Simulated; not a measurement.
# How the conductance of NbN/SiC/TiC changes with thickness, part 2 of 7

Wanted: T(E), the conductance and its decay constant for NbN/SiC/TiC. The lower electrode is NbN rock salt(111), the upper one TiC rock salt(111); the barrier is SiC zinc blende(111) (whole bilayers). In the first transport cell, after relaxation, the nearest pair of electrode and barrier is N–C at 3.62 Å, at a slant, too long for a bond, at the lower face and C–Si at 2.31 Å, at a slant, at the upper one. A gap without bonds adds to the barrier. All share a net of side 3.125 Å, which strains the lower electrode by +0.0 %, the upper one by +2.1 % and the barrier by +0.9 %, against typed lattice constants near PBE's. The first steps treat the bulk electrodes alone.

PBE DFT, plane waves, PAW files (the session's first sound run).

So far. Step 2 (The strained electrode, electrode NbN rock salt(111)): Little changed from the start: no atom moved by 0.005 Å and no cell edge by 0.1 %.

### 4. Relaxing the interfaces

System of this step: NbN/SiC/TiC. The cell holds 14 atoms: 2 Nb, 2 N, 5 C, 3 Si and 2 Ti. Cell: a = 3.125 Å, b = 3.125 Å, c = 31.378 Å, α = 90.0°, β = 90.0°, γ = 120.0°. Vacuum lies along c.

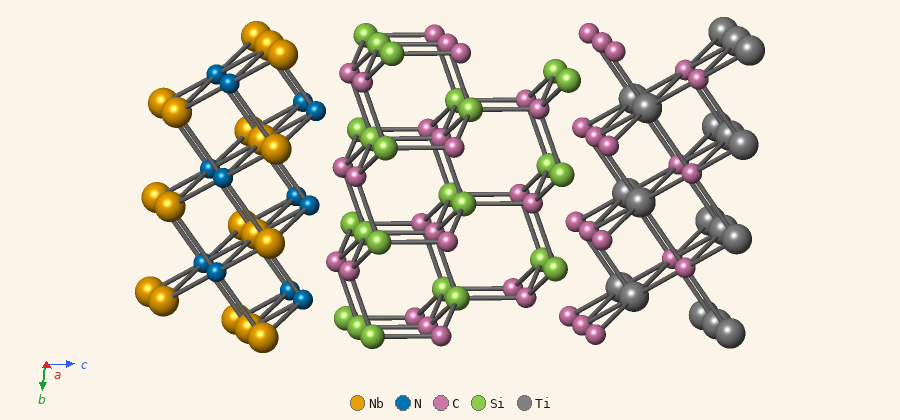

The cell of this step (niobium orange, nitrogen blue, carbon pink, silicon green, titanium grey). Bonds to atoms that aren't drawn are left out. 2×3×1 cells are drawn. Some periodic images of atoms are drawn too.

Tunnelling depends exponentially on distance, so the interfaces are relaxed first. A short slab in vacuum serves: only the barrier and the layers next to it are taken over, and later cells can add or drop layers in the barrier's middle. The dipole correction removes the field that unlike faces would set up across the vacuum.

input.yaml

```yaml
crystal:
  lattice:
    - [3.125, 0.0, 0.0]
    - [-1.5625, 2.7063293868, 0.0]
    - [0.0, 0.0, 31.3778126946]
  atoms:
    - { symbol: Nb, position: [0.33333333, 0.66666667, 0.2549572234] }
    - { symbol: "N", position: [0.66666667, 0.33333333, 0.2956248709] }
    - { symbol: Nb, position: [0.0, 0.0, 0.3362925184] }
    - { symbol: "N", position: [0.33333333, 0.66666667, 0.3769601659] }
    - { symbol: C, position: [0.66666667, 0.33333333, 0.4120167841] }
    - { symbol: Si, position: [0.0, 0.0, 0.4320378086] }
    - { symbol: C, position: [0.0, 0.0, 0.4921008823] }
    - { symbol: Si, position: [0.33333333, 0.66666667, 0.5121219068] }
    - { symbol: C, position: [0.33333333, 0.66666667, 0.5721849805] }
    - { symbol: Si, position: [0.66666667, 0.33333333, 0.5922060051] }
    - { symbol: C, position: [0.0, 0.0, 0.6272626233] }
    - { symbol: Ti, position: [0.33333333, 0.66666667, 0.6665226744] }
    - { symbol: C, position: [0.66666667, 0.33333333, 0.7057827255] }
    - { symbol: Ti, position: [0.0, 0.0, 0.7450427766] }
kpoints:
  mp_grid: { grid: [8, 8, 1] }
scf:
  occupations: { method: fermi_dirac, width: 0.1 }
  max_iter: 150
hamiltonian:
  xc: pbe
efield:
  axis: 3
  dipole_correction: true
relax:
  f_tol: 0.04
  max_steps: 60
output:
  forces: true
```

On the command line:

```console
$ dft run input.yaml --threads 4 --pin off --max-ram 12288MiB --backend cpu --events-out ev --progress --plain --runs-dir out
```

Numbers of over 12 decimals in the logs are rounded to 6 here.

Log:

```text
[...]
Crystal: 14 atoms, lattice volume = 265.371 Å³
Basis set: ecut = 420 eV, 5145 PW (Γ), exchange–correlation on 48×48×432 points (8 copies of the dense FFT grid, shifted against one another)
Bands: 60, of which v1, the nominal top of the filled ones, is band 46 counted from 1 (45 counted from 0)
Symmetry: 6 space group operations
[...]
k-points: 10 of 64 (time reversal used)
[...]
SCF iter   1: F=—  HF=-18029.738888 eV  |F-HF|=—  |Δ(HF+E_count)|=         —  Δρ=2.85e-2  dr2=7.72e1  ethr=1.77e-3  p=0.060 e·Å  D=4.07e-2 V/Å  ΔV_dip=-1.28 eV  dr2_dipole=6.98e1  V_vac-E_F(+/−)=4.00/5.28 eV  ⟨swp⟩=10.1  Hψ=3010  notcnv=0
efield: sawtooth ramp at fractional position 0.9500 (placed from the atoms, in the widest stretch of the axis that holds none; the zero of the levels goes with the place), width 0.1000; the density the first Hamiltonian is built on has a dipole p = 0.060 e·Å; the dipole correction subtracts the counter field D = 4.07e-2 V/Å, which shifts the + side's vacuum level by -1.28 eV against the − side's; the planar-averaged density in the ramp window peaks in size at 6.6e-5 e/Å³
[...]
SCF iter   2: F=—  HF=-18029.344877 eV  |F-HF|=—  |Δ(HF+E_count)|=   3.94e-1  Δρ=9.72e-3  dr2=4.82e0  ethr=1.77e-3  p=0.012 e·Å  D=8.50e-3 V/Å  ΔV_dip=-0.27 eV  dr2_dipole=3.20e0  V_vac-E_F(+/−)=4.49/4.76 eV  ⟨swp⟩=2.0  Hψ=793  notcnv=0
[...]
SCF iter   7: F=-18029.287141 eV  HF=-18029.287178 eV  |F-HF|=3.72e-5  |Δ(HF+E_count)|=   1.52e-5  Δρ=6.07e-5  dr2=3.53e-5  ethr=4.35e-8  p=0.015 e·Å  D=1.03e-2 V/Å  ΔV_dip=-0.32 eV  dr2_dipole=6.32e-6  V_vac-E_F(+/−)=4.41/4.74 eV  ⟨swp⟩=4.6  Hψ=2533  notcnv=0
SCF 1 converged in 7 iterations: F = -18029.287141 eV  dr2 = 3.53e-5
[...]
relax step   1: F+E_penalty+E_count = -18029.28714081 eV  Δ(F+E_penalty+E_count) = +0.000e0 eV  max|allowed force component| = 5.869e0 eV/Å  Δτ_max = 0.0000 Å  (7 SCF iters, dr2 threshold 4.00e-5 eV, accepted)
[...]
SCF iter   1: F=—  HF=-18031.659012 eV  |F-HF|=—  |Δ(HF+E_count)|=         —  Δρ=1.45e-2  dr2=1.22e0  ethr=1.29e-3  p=0.015 e·Å  D=1.03e-2 V/Å  ΔV_dip=-0.32 eV  dr2_dipole=4.25e-1  V_vac-E_F(+/−)=4.47/4.79 eV  ⟨swp⟩=1.1  Hψ=2320  notcnv=0
efield: sawtooth ramp at fractional position 0.9500 (handed on by an earlier solve), width 0.1000; the density the first Hamiltonian is built on has a dipole p = 0.015 e·Å; the dipole correction subtracts the counter field D = 1.03e-2 V/Å, which shifts the + side's vacuum level by -0.32 eV against the − side's; the planar-averaged density in the ramp window peaks in size at 7.8e-6 e/Å³
[...]
SCF iter   2: F=—  HF=-18031.551514 eV  |F-HF|=—  |Δ(HF+E_count)|=   1.07e-1  Δρ=8.65e-3  dr2=3.79e-1  ethr=1.29e-3  p=0.016 e·Å  D=1.07e-2 V/Å  ΔV_dip=-0.33 eV  dr2_dipole=1.83e-1  V_vac-E_F(+/−)=4.31/4.65 eV  ⟨swp⟩=3.2  Hψ=1057  notcnv=0
[...]
SCF iter   7: F=-18031.496048 eV  HF=-18031.496071 eV  |F-HF|=2.28e-5  |Δ(HF+E_count)|=   7.43e-6  Δρ=7.81e-5  dr2=2.66e-5  ethr=1.09e-7  p=0.014 e·Å  D=9.60e-3 V/Å  ΔV_dip=-0.30 eV  dr2_dipole=5.65e-6  V_vac-E_F(+/−)=4.35/4.66 eV  ⟨swp⟩=4.0  Hψ=2482  notcnv=0
SCF 2 converged in 7 iterations: F = -18031.496048 eV  dr2 = 2.66e-5
relax step   2: F+E_penalty+E_count = -18031.49604775 eV  Δ(F+E_penalty+E_count) = -2.209e0 eV  max|allowed force component| = 3.940e0 eV/Å  Δτ_max = 0.1947 Å  (7 SCF iters, dr2 threshold 1.00e-4 eV, accepted)
SCF iter   1: F=—  HF=-18032.890093 eV  |F-HF|=—  |Δ(HF+E_count)|=         —  Δρ=1.50e-2  dr2=3.02e0  ethr=3.10e-3  p=0.014 e·Å  D=9.60e-3 V/Å  ΔV_dip=-0.30 eV  dr2_dipole=1.87e0  V_vac-E_F(+/−)=4.42/4.72 eV  ⟨swp⟩=4.8  Hψ=1533  notcnv=0  defer=1
[...]
SCF iter   6: F=-18032.713370 eV  HF=-18032.713401 eV  |F-HF|=3.07e-5  |Δ(HF+E_count)|=   2.61e-5  Δρ=6.77e-5  dr2=4.16e-5  ethr=1.09e-7  p=0.017 e·Å  D=1.13e-2 V/Å  ΔV_dip=-0.36 eV  dr2_dipole=1.05e-6  V_vac-E_F(+/−)=4.30/4.66 eV  ⟨swp⟩=3.0  Hψ=2349  notcnv=0
SCF 3 converged in 6 iterations: F = -18032.713370 eV  dr2 = 4.16e-5
relax step   3: F+E_penalty+E_count = -18032.71336987 eV  Δ(F+E_penalty+E_count) = -1.217e0 eV  max|allowed force component| = 1.316e0 eV/Å  Δτ_max = 0.1948 Å  (6 SCF iters, dr2 threshold 1.00e-4 eV, accepted)
[... from here on, the SCF cycles and remarks between the steps are left out ...]
relax step   4: F+E_penalty+E_count = -18033.28971748 eV  Δ(F+E_penalty+E_count) = -5.763e-1 eV  max|allowed force component| = 7.683e-1 eV/Å  Δτ_max = 0.1948 Å  (7 SCF iters, dr2 threshold 1.00e-4 eV, accepted)
relax step   5: F+E_penalty+E_count = -18033.58976826 eV  Δ(F+E_penalty+E_count) = -3.001e-1 eV  max|allowed force component| = 4.768e-1 eV/Å  Δτ_max = 0.1975 Å  (8 SCF iters, dr2 threshold 6.59e-5 eV, accepted)
relax step   6: F+E_penalty+E_count = -18033.76277449 eV  Δ(F+E_penalty+E_count) = -1.730e-1 eV  max|allowed force component| = 3.934e-1 eV/Å  Δτ_max = 0.2000 Å  (8 SCF iters, dr2 threshold 7.74e-5 eV, accepted)
relax step   7: F+E_penalty+E_count = -18033.82565504 eV  Δ(F+E_penalty+E_count) = -6.288e-2 eV  max|allowed force component| = 7.065e-1 eV/Å  Δτ_max = 0.2000 Å  (7 SCF iters, dr2 threshold 5.96e-5 eV, accepted)
relax step   8: F+E_penalty+E_count = -18033.88124368 eV  Δ(F+E_penalty+E_count) = -5.559e-2 eV  max|allowed force component| = 1.215e-1 eV/Å  Δτ_max = 0.1921 Å  (8 SCF iters, dr2 threshold 1.00e-4 eV, accepted)
relax step   9: F+E_penalty+E_count = -18033.88363786 eV  Δ(F+E_penalty+E_count) = -2.394e-3 eV  max|allowed force component| = 3.620e-1 eV/Å  Δτ_max = 0.0605 Å  (11 SCF iters, accepted)
relax step  10: F+E_penalty+E_count = -18033.89368348 eV  Δ(F+E_penalty+E_count) = -1.005e-2 eV  max|allowed force component| = 8.085e-2 eV/Å  Δτ_max = 0.1033 Å  (8 SCF iters, dr2 threshold 8.19e-6 eV, accepted)
relax step  11: F+E_penalty+E_count = -18033.89642417 eV  Δ(F+E_penalty+E_count) = -2.741e-3 eV  max|allowed force component| = 5.393e-2 eV/Å  Δτ_max = 0.0827 Å  (11 SCF iters, accepted)
relax step  12: F+E_penalty+E_count = -18033.89735025 eV  Δ(F+E_penalty+E_count) = -9.261e-4 eV  max|allowed force component| = 4.549e-2 eV/Å  Δτ_max = 0.0549 Å  (10 SCF iters, accepted)
relax step  13: F+E_penalty+E_count = -18033.89729672 eV  Δ(F+E_penalty+E_count) = +5.353e-5 eV  max|allowed force component| = 7.635e-2 eV/Å  Δτ_max = 0.0079 Å  (9 SCF iters, rejected (line search))
SCF iter   1: F=—  HF=-18033.897633 eV  |F-HF|=—  |Δ(HF+E_count)|=         —  Δρ=4.96e-4  dr2=3.92e-3  ethr=3.04e-5  p=0.025 e·Å  D=1.69e-2 V/Å  ΔV_dip=-0.53 eV  dr2_dipole=1.96e-3  V_vac-E_F(+/−)=4.25/4.78 eV  ⟨swp⟩=2.0  Hψ=1006  notcnv=0
[...]
SCF iter   8: F=-18033.897552 eV  HF=-18033.897552 eV  |F-HF|=7.52e-8  |Δ(HF+E_count)|=   2.68e-9  Δρ=3.22e-6  dr2=7.98e-8  ethr=1.09e-10  p=0.025 e·Å  D=1.69e-2 V/Å  ΔV_dip=-0.53 eV  dr2_dipole=3.73e-9  V_vac-E_F(+/−)=4.25/4.79 eV  ⟨swp⟩=5.0  Hψ=2088  notcnv=0
[...]
SCF 14 converged in 8 iterations: F = -18033.897552 eV  dr2 = 7.98e-8
relax step  14: F+E_penalty+E_count = -18033.89755164 eV  Δ(F+E_penalty+E_count) = -2.014e-4 eV  max|allowed force component| = 1.106e-2 eV/Å  Δτ_max = 0.0038 Å  (8 SCF iters, accepted)
SCF converged after 8 iterations
Free energy (F): -18033.897552 eV
[...]
Internal energy: -18033.607973 eV  (E = F + TS)
E sigma→0 (E₀):  -18033.752762 eV
Entropy (-TS):   -0.289579 eV (-20.684 meV/atom)
Fermi energy:    5.787898 eV
Dipole field:    D = 0.017008 V/Å  (p = 0.024943 e·Å, saw-weighted, corrected)
Work function:   Φ+ = 4.2534 eV   Φ− = 4.7869 eV
Levels:          The Fermi level and band energies are counted from a zero that moves with the ramp; work functions are not
Vacuum region:   at the solve's end the planar-averaged density reaches 8.63e-5 e/Å³ inside the ramp window [0.9181, 0.0819] (bound 1e-5 e/Å³)
[...]
--- Forces (eV/Å), atoms counted from 1 ---
  atom   1  Nb    -0.00000000     0.00000000    -0.00121169
  atom   2  N      0.00000000    -0.00000000    -0.01105689
  atom   3  Nb    -0.00000000     0.00000000    -0.00030960
  atom   4  N     -0.00000000     0.00000000     0.00602792
  atom   5  C     -0.00000000     0.00000000    -0.00113265
  atom   6  Si     0.00000000    -0.00000000     0.00073092
  atom   7  C     -0.00000000     0.00000000     0.00364092
  atom   8  Si     0.00000000    -0.00000000     0.00565975
  atom   9  C     -0.00000000     0.00000000    -0.00400155
  atom  10  Si     0.00000000    -0.00000000    -0.00169541
  atom  11  C      0.00000000    -0.00000000     0.00396070
  atom  12  Ti     0.00000000    -0.00000000     0.00627797
  atom  13  C     -0.00000000     0.00000000    -0.00089896
  atom  14  Ti     0.00000000    -0.00000000    -0.00599987
  max |Σ_I F_I| component: 8.41e-6 eV/Å
--- Relaxed structure (14 steps of the walk, 13 accepted, 0 SCFs on fresh bases) ---
  F+E_penalty+E_count = -18033.89755164 eV   max|allowed force component| = 1.106e-2 eV/Å
  atoms:
    - { symbol: Nb, position: [0.333333, 0.666667, 0.217540] }
    - { symbol: N, position: [0.666667, 0.333333, 0.255597] }
    - { symbol: Nb, position: [5.815453938266541e-17, -8.194503279703247e-17, 0.299637] }
    - { symbol: N, position: [0.333333, 0.666667, 0.329144] }
    - { symbol: C, position: [0.666667, 0.333333, 0.429054] }
    - { symbol: Si, position: [5.81545393826654e-17, -8.194503279703231e-17, 0.440285] }
    - { symbol: C, position: [5.81545393826654e-17, -8.19450327970323e-17, 0.504016] }
    - { symbol: Si, position: [0.333333, 0.666667, 0.522935] }
    - { symbol: C, position: [0.333333, 0.666667, 0.583357] }
    - { symbol: Si, position: [0.666667, 0.333333, 0.606972] }
    - { symbol: C, position: [5.81545393826654e-17, -8.194503279703227e-17, 0.653044] }
    - { symbol: Ti, position: [0.333333, 0.666667, 0.684598] }
    - { symbol: C, position: [0.666667, 0.333333, 0.732865] }
    - { symbol: Ti, position: [5.815453938266538e-17, -8.194503279703227e-17, 0.762071] }
```

Elapsed: 55 s, on 4 threads of Arm Neoverse V1, shared host; peak memory 0.75 GiB.

Relaxation path:

| step | energy less that of the first step (eV) | largest force component (eV/Å) |
| --- | --- | --- |
| 1 | 0.0000 | 5.8688 |
| 2 | -2.2089 | 3.9397 |
| 3 | -3.4262 | 1.3164 |
| 4 | -4.0026 | 0.7683 |
| 5 | -4.3026 | 0.4768 |
| 6 | -4.4756 | 0.3934 |
| 7 | -4.5385 | 0.7065 |
| 8 | -4.5941 | 0.1215 |
| 9 | -4.5965 | 0.3620 |
| 10 | -4.6065 | 0.0809 |
| 11 | -4.6093 | 0.0539 |
| 12 | -4.6102 | 0.0455 |
| 13 | -4.6102 | 0.0764 |
| 14 | -4.6104 | 0.0111 |

Relaxation step 13 was tried and not accepted.

The run keeps the 6 symmetry operations that it works with, so distortions that break them were not tested.

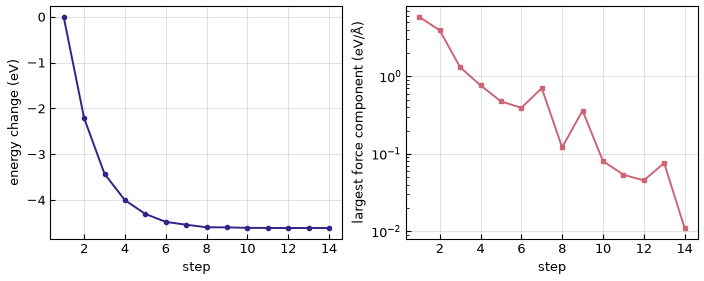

Energy and largest force along the relaxation.

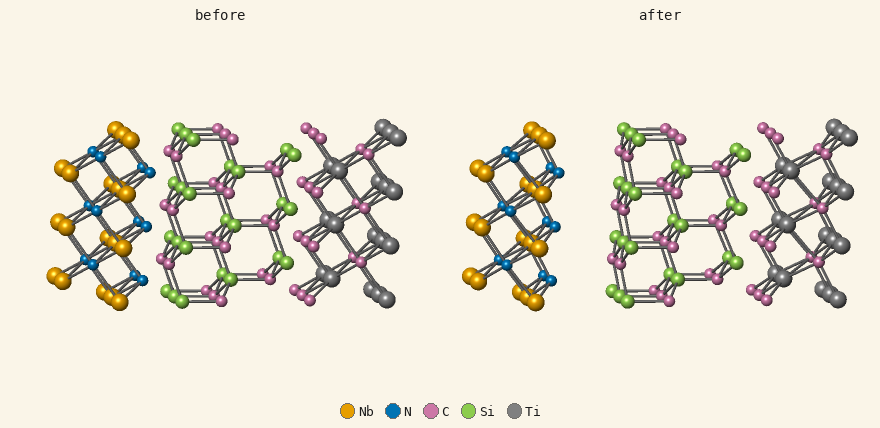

Before and after, at one scale. Bonds to atoms that aren't drawn are left out.

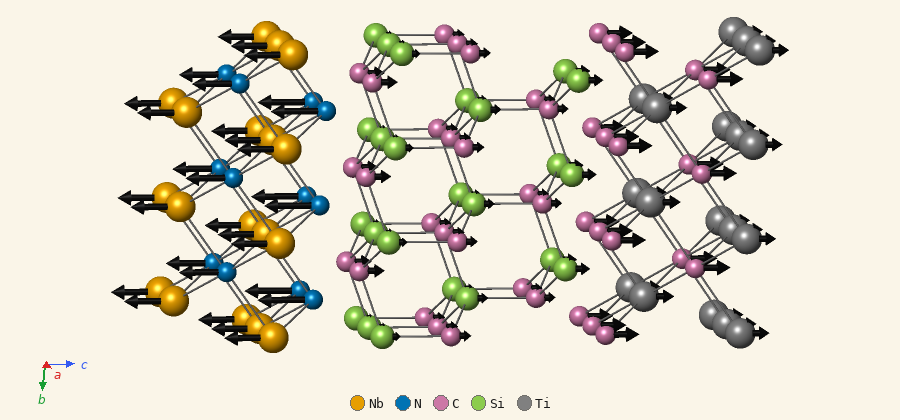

Displacements in the relaxation, scaled; the longest in the cell stands for 1.50 Å. Bonds to atoms that aren't drawn are left out. 2×3×1 cells are drawn. Some periodic images of atoms are drawn too.

The atoms that moved most (Å):

| atom | dx | dy | dz | length |
| --- | --- | --- | --- | --- |
| N4 | 0.000 | 0.000 | -1.500 | 1.500 |
| N2 | 0.000 | 0.000 | -1.256 | 1.256 |
| Nb1 | 0.000 | 0.000 | -1.174 | 1.174 |
| Nb3 | 0.000 | 0.000 | -1.150 | 1.150 |
| C13 | 0.000 | 0.000 | 0.850 | 0.850 |
| C11 | 0.000 | 0.000 | 0.809 | 0.809 |
| Ti12 | 0.000 | 0.000 | 0.567 | 0.567 |
| C5 | 0.000 | 0.000 | 0.535 | 0.535 |

This step gave:

```yaml
free_energy: -18033.8976 eV
fermi_energy: 5.788 eV
```

The largest force component on a free atom ends at 0.011 eV/Å. At one or more of this run's solves the program warned of density in the dipole ramp over its bound, where dipole, forces and levels can be off.

[end of part 2 of 7]

[Logs are printed without paths, hosts, clocks, repeated set-up lines and the standing remarks that a program may print on its own settings, such as how far it seeks lower states.]

[Hosts, paths, dates, database ids (printed as entryN), source tags and the programs' standing remarks are cut or masked in the printed files.]
